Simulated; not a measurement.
**Geometry relaxation of TlIO3 (part 2 of 3)**

Continued. System: TlIO3 (10 atoms in the cell). Method: DFT, PBEsol, plane waves, PAW, no spin polarisation; cutoff 420 eV, 4×4×4 k-mesh, Fermi–Dirac smearing of 0.03 eV. The structure was built on a prototype by a generator; it need not be a known phase.

Geometry of the input (Å; fractional positions):
```
0.0000  4.5032  4.5032
4.5032  0.0000  4.5032
4.5032  4.5032  0.0000
Tl 0.2500  0.2500  0.2500
Tl 0.7500  0.7500  0.7500
I  0.5000  0.5000  0.5000
I  0.0000  0.0000  0.0000
O  0.2230  0.2230  0.7770
O  0.2230  0.7770  0.7770
O  0.7770  0.7770  0.2230
O  0.2230  0.7770  0.2230
O  0.7770  0.2230  0.7770
O  0.7770  0.2230  0.2230
```

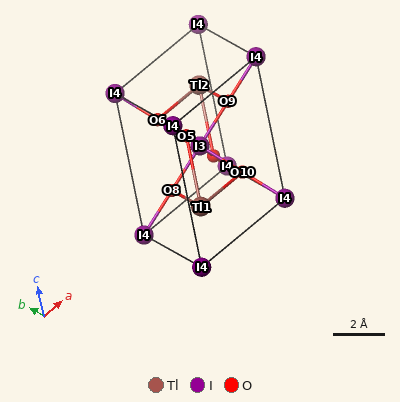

Fig. 1: The geometry at step 6 of the log (ball-and-stick view of the cell of the calculation, seen slightly off an axis; atoms are numbered from 1 in the order of the input).

**Output, continued**
```
SCF iter   1: F=—  HF=-40809.075278 eV  |F-HF|=—  |Δ(HF+E_count)|=         —  Δρ=3.63e-2  dr2=9.48e-1  ethr=9.97e-4  ⟨swp⟩=1.8  Hψ=2506  notcnv=0
preconditioner: auto → Kerker (q_TF=auto, 2.580 Å⁻¹)  [metal: Δε(μ)=0.075 eV  Ē_g=13.311 eV  σ=0.030 eV  W_gap=0.43  n_scr=50 (ndim 8)  ℏωp=27.9 eV  f_vac=0.000  D(μ)=1.23/eV (n_scr^D=0)]
SCF iter   2: F=—  HF=-40808.949300 eV  |F-HF|=—  |Δ(HF+E_count)|=   1.26e-1  Δρ=1.92e-2  dr2=3.55e-1  ethr=9.87e-4  ⟨swp⟩=2.6  Hψ=549  notcnv=0
preconditioner: auto → Resta (q_TF=auto, 2.580 Å⁻¹)  ε∞=5.4  [insulator: Δε(μ)=0.095 eV  Ē_g=13.260 eV  σ=0.030 eV  W_gap=0.51  n_scr=50 (ndim 8)  ℏωp=27.9 eV  f_vac=0.000  D(μ)=1.08/eV (n_scr^D=0)  ε∞_Penn≈5.4]
SCF iter   3: F=—  HF=-40808.869884 eV  |F-HF|=—  |Δ(HF+E_count)|=   7.94e-2  Δρ=2.57e-3  dr2=2.06e-2  ethr=3.69e-4  ⟨swp⟩=3.1  Hψ=842  notcnv=0  defer=4
SCF iter   4: F=—  HF=-40808.862063 eV  |F-HF|=—  |Δ(HF+E_count)|=   7.82e-3  Δρ=8.14e-4  dr2=9.41e-4  ethr=2.14e-5  ⟨swp⟩=2.5  Hψ=847  notcnv=0  defer=27
SCF iter   5: F=—  HF=-40808.861863 eV  |F-HF|=—  |Δ(HF+E_count)|=   2.00e-4  Δρ=3.66e-4  dr2=1.39e-4  ethr=9.80e-7  ⟨swp⟩=2.1  Hψ=746  notcnv=0  defer=29
SCF iter   6: F=—  HF=-40808.861829 eV  |F-HF|=—  |Δ(HF+E_count)|=   3.44e-5  Δρ=6.23e-5  dr2=4.91e-6  ethr=1.45e-7  ⟨swp⟩=2.0  Hψ=682  notcnv=0  defer=29
SCF iter   7: F=-40808.861829 eV  HF=-40808.861829 eV  |F-HF|=1.68e-7  |Δ(HF+E_count)|=   2.78e-7  Δρ=1.68e-5  dr2=2.71e-7  ethr=1.04e-9  ⟨swp⟩=9.6  Hψ=3800  notcnv=0
SCF 3 converged in 7 iterations: F = -40808.861829 eV  dr2 = 2.71e-7
  greatest PAW one-centre occupation: 1.000 electrons in one spin orbital (limit 2), on the I atom at site 2 (counted from 0), in its partial waves of l = 2
relax step   3: F+E_penalty+E_count = -40808.86182880 eV  Δ(F+E_penalty+E_count) = -1.552e-1 eV  max|allowed force component| = 9.865e-2 eV/Å  Δτ_max = 0.1689 Å  P = +16.445 GPa  Ω = 134.338 Å³  energy of the carried Pulay correction = +1.481e-1 eV  (7 SCF iters, dr2 threshold 1.00e-6 eV, accepted)
Crystal: 10 atoms, lattice volume = 147.763 Å³
Basis set: ecut = 420 eV, 2891 PW (Γ), exchange–correlation on 90×90×90 points (8 copies of the dense FFT grid, shifted against one another)
iter 1 solved again at ethr=2.75e-4 eV; its pass at ethr=3.10e-3 eV (dr2=2.64e-1 eV) is discarded
SCF iter   1: F=—  HF=-40809.539818 eV  |F-HF|=—  |Δ(HF+E_count)|=         —  Δρ=1.36e-2  dr2=2.65e-1  ethr=2.75e-4  ⟨swp⟩=2.1  Hψ=2174  notcnv=0
preconditioner: auto → Resta (q_TF=auto, 2.539 Å⁻¹)  ε∞=5.7  [insulator: Δε(μ)=0.118 eV  Ē_g=12.270 eV  σ=0.030 eV  W_gap=0.58  n_scr=50 (ndim 8)  ℏωp=26.6 eV  f_vac=0.004  D(μ)=0.95/eV (n_scr^D=0)  ε∞_Penn≈5.7]
SCF iter   2: F=—  HF=-40809.491731 eV  |F-HF|=—  |Δ(HF+E_count)|=   4.81e-2  Δρ=6.40e-3  dr2=7.51e-2  ethr=2.75e-4  ⟨swp⟩=2.6  Hψ=556  notcnv=0
SCF iter   3: F=—  HF=-40809.474430 eV  |F-HF|=—  |Δ(HF+E_count)|=   1.73e-2  Δρ=1.16e-3  dr2=4.04e-3  ethr=7.83e-5  ⟨swp⟩=3.2  Hψ=745  notcnv=0
SCF iter   4: F=—  HF=-40809.473253 eV  |F-HF|=—  |Δ(HF+E_count)|=   1.18e-3  Δρ=2.97e-4  dr2=6.93e-5  ethr=4.21e-6  ⟨swp⟩=2.0  Hψ=776  notcnv=0
SCF iter   5: F=—  HF=-40809.473317 eV  |F-HF|=—  |Δ(HF+E_count)|=   6.37e-5  Δρ=1.12e-4  dr2=1.54e-5  ethr=7.22e-8  ⟨swp⟩=2.0  Hψ=778  notcnv=0
SCF iter   6: F=-40809.473313 eV  HF=-40809.473314 eV  |F-HF|=4.97e-7  |Δ(HF+E_count)|=   3.39e-6  Δρ=2.36e-5  dr2=8.43e-7  ethr=1.04e-9  ⟨swp⟩=8.2  Hψ=3261  notcnv=0
SCF 4 converged in 6 iterations: F = -40809.473313 eV  dr2 = 8.43e-7
relax step   4: F+E_penalty+E_count = -40809.47331314 eV  Δ(F+E_penalty+E_count) = -6.115e-1 eV  max|allowed force component| = 4.982e-3 eV/Å  Δτ_max = 0.0063 Å  P = +0.650 GPa  Ω = 147.763 Å³  energy of the carried Pulay correction = +1.026e-1 eV  (6 SCF iters, dr2 threshold 1.00e-6 eV, accepted)
Crystal: 10 atoms, lattice volume = 148.457 Å³
iter 1 solved again at ethr=7.92e-7 eV; its pass at ethr=3.10e-3 eV (dr2=7.60e-4 eV) is discarded
SCF iter   1: F=—  HF=-40809.472737 eV  |F-HF|=—  |Δ(HF+E_count)|=         —  Δρ=6.14e-4  dr2=5.94e-4  ethr=7.92e-7  ⟨swp⟩=2.0  Hψ=1932  notcnv=0
preconditioner: auto → Kerker (q_TF=auto, 2.537 Å⁻¹)  [metal: Δε(μ)=0.088 eV  Ē_g=12.313 eV  σ=0.030 eV  W_gap=0.49  n_scr=50 (ndim 8)  ℏωp=26.6 eV  f_vac=0.002  D(μ)=1.13/eV (n_scr^D=0)]
SCF iter   2: F=—  HF=-40809.472638 eV  |F-HF|=—  |Δ(HF+E_count)|=   9.83e-5  Δρ=3.18e-4  dr2=2.19e-4  ethr=6.19e-7  ⟨swp⟩=1.2  Hψ=469  notcnv=0
SCF iter   3: F=—  HF=-40809.472584 eV  |F-HF|=—  |Δ(HF+E_count)|=   5.42e-5  Δρ=7.77e-5  dr2=2.64e-5  ethr=2.28e-7  ⟨swp⟩=2.4  Hψ=636  notcnv=0
SCF iter   4: F=—  HF=-40809.472574 eV  |F-HF|=—  |Δ(HF+E_count)|=   1.04e-5  Δρ=2.83e-5  dr2=1.27e-6  ethr=2.75e-8  ⟨swp⟩=2.0  Hψ=648  notcnv=0
iter 5 did not close the SCF: its close was put off for the readings that it lacked (scf_convergence_deferred on its scf_iter line)
SCF iter   5: F=-40809.472573 eV  HF=-40809.472573 eV  |F-HF|=1.87e-7  |Δ(HF+E_count)|=   3.76e-7  Δρ=1.32e-5  dr2=2.43e-7  ethr=1.32e-9  ⟨swp⟩=2.2  Hψ=756  notcnv=0
SCF iter   6: F=-40809.472573 eV  HF=-40809.472573 eV  |F-HF|=2.12e-9  |Δ(HF+E_count)|=   4.44e-8  Δρ=1.59e-6  dr2=3.76e-9  ethr=2.54e-10  ⟨swp⟩=6.2  Hψ=2905  notcnv=0
SCF 5 converged in 6 iterations: F = -40809.472573 eV  dr2 = 3.76e-9
relax step   5: F+E_penalty+E_count = -40809.47257341 eV  Δ(F+E_penalty+E_count) = +7.397e-4 eV  max|allowed force component| = 2.168e-4 eV/Å  Δτ_max = 0.0004 Å  P = +0.048 GPa  Ω = 148.457 Å³  energy of the carried Pulay correction = +1.003e-1 eV  (6 SCF iters, dr2 threshold 1.00e-6 eV, accepted)
Basis set: ecut = 420 eV, 2891 PW (Γ), exchange–correlation on 80×80×80 points (8 copies of the dense FFT grid, shifted against one another)
Initial wavefunctions: pseudopotential atomic-orbital guess (no wavefunctions were taken with the density)
iter 1 solved again at ethr=2.70e-7 eV; its pass at ethr=3.10e-3 eV (dr2=2.59e-4 eV) is discarded
SCF iter   1: F=—  HF=-40809.434258 eV  |F-HF|=—  |Δ(HF+E_count)|=         —  Δρ=8.24e-4  dr2=1.38e-4  ethr=2.70e-7  ⟨swp⟩=3.2  Hψ=3234  notcnv=0
preconditioner: auto → Kerker (q_TF=auto, 2.537 Å⁻¹)  [metal: Δε(μ)=0.087 eV  Ē_g=12.317 eV  σ=0.030 eV  W_gap=0.48  n_scr=50 (ndim 8)  ℏωp=26.6 eV  f_vac=0.002  D(μ)=1.14/eV (n_scr^D=0)]
SCF iter   2: F=—  HF=-40809.434390 eV  |F-HF|=—  |Δ(HF+E_count)|=   1.32e-4  Δρ=4.08e-4  dr2=2.87e-5  ethr=1.43e-7  ⟨swp⟩=2.0  Hψ=571  notcnv=0
SCF iter   3: F=—  HF=-40809.434456 eV  |F-HF|=—  |Δ(HF+E_count)|=   6.56e-5  Δρ=5.89e-5  dr2=1.31e-6  ethr=2.99e-8  ⟨swp⟩=2.0  Hψ=781  notcnv=0
SCF iter   4: F=—  HF=-40809.434455 eV  |F-HF|=—  |Δ(HF+E_count)|=   8.42e-7  Δρ=2.79e-6  dr2=1.56e-8  ethr=1.36e-9  ⟨swp⟩=2.0  Hψ=580  notcnv=0
SCF iter   5: F=—  HF=-40809.434455 eV  |F-HF|=—  |Δ(HF+E_count)|=   2.58e-9  Δρ=1.11e-6  dr2=5.04e-9  ethr=1.63e-11  ⟨swp⟩=2.0  Hψ=849  notcnv=0
SCF iter   6: F=—  HF=-40809.434455 eV  |F-HF|=—  |Δ(HF+E_count)|=   1.41e-9  Δρ=4.59e-7  dr2=9.77e-10  ethr=5.25e-12  ⟨swp⟩=2.1  Hψ=597  notcnv=0
SCF iter   7: F=-40809.434455 eV  HF=-40809.434455 eV  |F-HF|=1.46e-11  |Δ(HF+E_count)|=  3.20e-10  Δρ=9.01e-8  dr2=1.46e-11  ethr=1.00e-12  ⟨swp⟩=6.2  Hψ=2626  notcnv=0
SCF 6 converged in 7 iterations: F = -40809.434455 eV  dr2 = 1.46e-11
relax step   6: F+E_penalty+E_count = -40809.43445477 eV  Δ(F+E_penalty+E_count) = +3.812e-2 eV  max|allowed force component| = 2.139e-4 eV/Å  Δτ_max = 0.0000 Å  P = -0.457 GPa  Ω = 148.457 Å³  stress off target by 4.57e-1 GPa  SCF on the basis re-selected at this cell (its energy is not comparable with the rows above)  (7 SCF iters)
basis re-selected at this cell: Δ(F+E_penalty+E_count) = +3.812e-2 eV, ΔP = -0.505 GPa vs the last step (what re-selecting the basis moved, of the pressure what is left beyond the Pulay correction that the steps carried, after the strain that the cell walked since its last selection, with what the two solves' SCF thresholds leave and, on support functions, any second-order correction that the steps lacked; it is no measure of the basis error at this ecutwfc). The dense FFT grid was sized anew with the basis: this SCF ran on 40×40×40 points, the steps before it on 45×45×45, so part of this shift can come from that change (see relax.cell in the input reference). This SCF's stress stands 4.57e-1 GPa from its target on what of the cell is left free (relax.cell.stress_tol is 5.00e-2 GPa) and its largest allowed force component is 2.14e-4 eV/Å (relax.f_tol is 1.00e-2 eV/Å): not within both, so this SCF does not close the relaxation
Crystal: 10 atoms, lattice volume = 147.929 Å³
iter 1 solved again at ethr=4.64e-7 eV; its pass at ethr=3.10e-3 eV (dr2=4.45e-4 eV) is discarded
SCF iter   1: F=—  HF=-40809.436988 eV  |F-HF|=—  |Δ(HF+E_count)|=         —  Δρ=4.83e-4  dr2=3.60e-4  ethr=4.64e-7  ⟨swp⟩=2.4  Hψ=1870  notcnv=0
preconditioner: auto → Kerker (q_TF=auto, 2.539 Å⁻¹)  [metal: Δε(μ)=0.086 eV  Ē_g=12.348 eV  σ=0.030 eV  W_gap=0.48  n_scr=50 (ndim 8)  ℏωp=26.6 eV  f_vac=0.002  D(μ)=1.14/eV (n_scr^D=0)]
SCF iter   2: F=—  HF=-40809.436941 eV  |F-HF|=—  |Δ(HF+E_count)|=   4.76e-5  Δρ=2.46e-4  dr2=1.28e-4  ethr=3.75e-7  ⟨swp⟩=1.0  Hψ=464  notcnv=0
SCF iter   3: F=—  HF=-40809.436910 eV  |F-HF|=—  |Δ(HF+E_count)|=   3.08e-5  Δρ=6.02e-5  dr2=1.52e-5  ethr=1.34e-7  ⟨swp⟩=2.4  Hψ=659  notcnv=0
SCF iter   4: F=—  HF=-40809.436904 eV  |F-HF|=—  |Δ(HF+E_count)|=   5.78e-6  Δρ=2.34e-5  dr2=7.76e-7  ethr=1.58e-8  ⟨swp⟩=2.0  Hψ=634  notcnv=0
iter 5 did not close the SCF: its close was put off for the readings that it lacked (scf_convergence_deferred on its scf_iter line)
SCF iter   5: F=-40809.436904 eV  HF=-40809.436904 eV  |F-HF|=1.47e-7  |Δ(HF+E_count)|=   1.98e-7  Δρ=1.17e-5  dr2=1.85e-7  ethr=8.08e-10  ⟨swp⟩=2.1  Hψ=756  notcnv=0
SCF iter   6: F=-40809.436904 eV  HF=-40809.436904 eV  |F-HF|=6.18e-10  |Δ(HF+E_count)|=   3.35e-8  Δρ=1.42e-6  dr2=3.47e-9  ethr=1.92e-10  ⟨swp⟩=6.8  Hψ=2890  notcnv=0
SCF 7 converged in 6 iterations: F = -40809.436904 eV  dr2 = 3.47e-9
relax step   7: F+E_penalty+E_count = -40809.43690407 eV  Δ(F+E_penalty+E_count) = -2.449e-3 eV  max|allowed force component| = 6.703e-4 eV/Å  Δτ_max = 0.0001 Å  P = +0.011 GPa  Ω = 147.929 Å³  energy of the carried Pulay correction = +1.712e-3 eV  (6 SCF iters, dr2 threshold 5.21e-7 eV, accepted)
iter 1 solved again at ethr=2.06e-7 eV; its pass at ethr=3.10e-3 eV (dr2=1.98e-4 eV) is discarded
SCF iter   1: F=—  HF=-40809.434317 eV  |F-HF|=—  |Δ(HF+E_count)|=         —  Δρ=4.22e-5  dr2=4.33e-7  ethr=2.06e-7  ⟨swp⟩=3.6  Hψ=3271  notcnv=0
preconditioner: auto → Kerker (q_TF=auto, 2.539 Å⁻¹)  [metal: Δε(μ)=0.088 eV  Ē_g=12.345 eV  σ=0.030 eV  W_gap=0.48  n_scr=50 (ndim 8)  ℏωp=26.6 eV  f_vac=0.002  D(μ)=1.13/eV (n_scr^D=0)]
SCF iter   2: F=—  HF=-40809.434333 eV  |F-HF|=—  |Δ(HF+E_count)|=   1.62e-5  Δρ=2.02e-5  dr2=7.37e-8  ethr=4.51e-10  ⟨swp⟩=2.5  Hψ=807  notcnv=0
SCF iter   3: F=—  HF=-40809.434333 eV  |F-HF|=—  |Δ(HF+E_count)|=   1.24e-7  Δρ=3.52e-6  dr2=3.83e-9  ethr=7.68e-11  ⟨swp⟩=2.0  Hψ=766  notcnv=0
iter 4 did not close the SCF: its close was put off for the readings that it lacked (scf_convergence_deferred on its scf_iter line)
SCF iter   4: F=-40809.434333 eV  HF=-40809.434333 eV  |F-HF|=1.46e-11  |Δ(HF+E_count)|=   4.22e-9  Δρ=1.71e-7  dr2=4.75e-11  ethr=3.99e-12  ⟨swp⟩=2.0  Hψ=592  notcnv=0
iter 5 did not close the SCF: its close was put off for the readings that it lacked (scf_convergence_deferred on its scf_iter line)
SCF iter   5: F=-40809.434333 eV  HF=-40809.434333 eV  |F-HF|=7.28e-12  |Δ(HF+E_count)|=  3.64e-11  Δρ=6.06e-8  dr2=9.44e-12  ethr=1.00e-12  ⟨swp⟩=1.2  Hψ=466  notcnv=0
iter 6 did not close the SCF: its close was put off for the readings that it lacked (scf_convergence_deferred on its scf_iter line)
SCF iter   6: F=-40809.434333 eV  HF=-40809.434333 eV  |F-HF|=0.00e0  |Δ(HF+E_count)|=  7.28e-12  Δρ=1.91e-8  dr2=1.11e-12  ethr=1.00e-12  ⟨swp⟩=1.0  Hψ=464  notcnv=0
iter 7 did not close the SCF: its close was put off for the readings that it lacked (scf_convergence_deferred on its scf_iter line)
SCF iter   7: F=-40809.434333 eV  HF=-40809.434333 eV  |F-HF|=7.28e-12  |Δ(HF+E_count)|=  7.28e-12  Δρ=7.13e-9  dr2=1.08e-13  ethr=1.00e-12  ⟨swp⟩=1.1  Hψ=465  notcnv=0
SCF iter   8: F=-40809.434333 eV  HF=-40809.434333 eV  |F-HF|=1.46e-11  |Δ(HF+E_count)|=  7.28e-12  Δρ=2.72e-9  dr2=1.68e-14  ethr=1.00e-12  ⟨swp⟩=4.5  Hψ=1865  notcnv=0
SCF 8 converged in 8 iterations: F = -40809.434333 eV  dr2 = 1.68e-14
relax step   8: F+E_penalty+E_count = -40809.43433297 eV  Δ(F+E_penalty+E_count) = +2.571e-3 eV  max|allowed force component| = 6.698e-4 eV/Å  Δτ_max = 0.0000 Å  P = -0.005 GPa  Ω = 147.929 Å³  stress off target by 4.61e-3 GPa  SCF on the basis re-selected at this cell (its energy is not comparable with the rows above)  (8 SCF iters)
basis re-selected at this cell: Δ(F+E_penalty+E_count) = +2.571e-3 eV, ΔP = -0.016 GPa vs the last step (what re-selecting the basis moved, of the pressure what is left beyond the Pulay correction that the steps carried, after the strain that the cell walked since its last selection, with what the two solves' SCF thresholds leave and, on support functions, any second-order correction that the steps lacked; it is no measure of the basis error at this ecutwfc). This SCF's stress stands 4.61e-3 GPa from its target on what of the cell is left free (relax.cell.stress_tol is 5.00e-2 GPa) and its largest allowed force component is 6.70e-4 eV/Å (relax.f_tol is 1.00e-2 eV/Å): within both
SCF converged after 8 iterations
Free energy (F): -40809.434333 eV
Harris-Foulkes:  -40809.434333 eV  (|F-HF|=1.46e-11)
Internal energy: -40809.431099 eV  (E = F + TS)
E sigma→0 (E₀):  -40809.432716 eV
Entropy (-TS):   -0.003234 eV (-0.323 meV/atom)
Fermi energy:    10.009210 eV
--- Per-component energies (eV) ---
  E_band       = -622.698459
  E_kinetic    = 2090.394154
  E_local      = -6804.234509  (includes V_loc(G=0)·N_el)
  E_nonlocal   = 743.548563
  E_hartree    = 3008.428037
  E_xc         = -1154.902583
  E_vxc        = -1108.812139  (∫ρ·V_xc dr)
  E_paw        = -30400.737826  (= ΣΔE_a)
  E_vpaw       = -1560.465551  (= ΣTr[D̂ρ^β])
  E_aug_tail   = 0.014945  (compensation charges beyond the density's cutoff)
  E_ewald      = -8293.054421
  E_core_change = 1.112542  (= ΣΔE_core)
  E_smearing   = -0.003234  (= −TS)
  E_closure    = -0.000000  (closes the sum)
  Σ components = -40809.434333   (vs F -40809.434333, Δ=0.00e0)
--- Forces (eV/Å), atoms counted from 1 ---
  atom   1  Tl     0.00000000     0.00000000     0.00000000
  atom   2  Tl    -0.00000000     0.00000000     0.00000000
  atom   3  I      0.00000000     0.00000000    -0.00000000
  atom   4  I      0.00000000     0.00000000    -0.00000000
  atom   5  O     -0.00000000     0.00000000     0.00066979
  atom   6  O     -0.00066979     0.00000000     0.00000000
  atom   7  O      0.00000000     0.00000000    -0.00066979
  atom   8  O     -0.00000000     0.00066979    -0.00000000
  atom   9  O      0.00000000    -0.00066979     0.00000000
  atom  10  O      0.00066979    -0.00000000    -0.00000000
  max |Σ_I F_I| component: 8.00e-19 eV/Å
--- Stress (GPa, compression-positive) ---
       -0.004614       0.000000       0.000000
        0.000000      -0.004614      -0.000000
        0.000000       0.000000      -0.004614
  P = ⅓ Tr σ = -0.0046 GPa (-0.046 kbar)
--- Band table (eV; the first three rows and the last of 8) ---
```

The PBEsol relaxation behind this (10 atoms in its input) needed 14 s of wall time on 4 threads of Arm Neoverse V1, with a peak memory of 0.63 GiB. The command was `dft run input.yaml --threads 4 --pin off --max-ram 4608MiB --backend cpu --events-out ev --progress --plain --runs-dir out`. The host was shared with other jobs. The program was a development build.
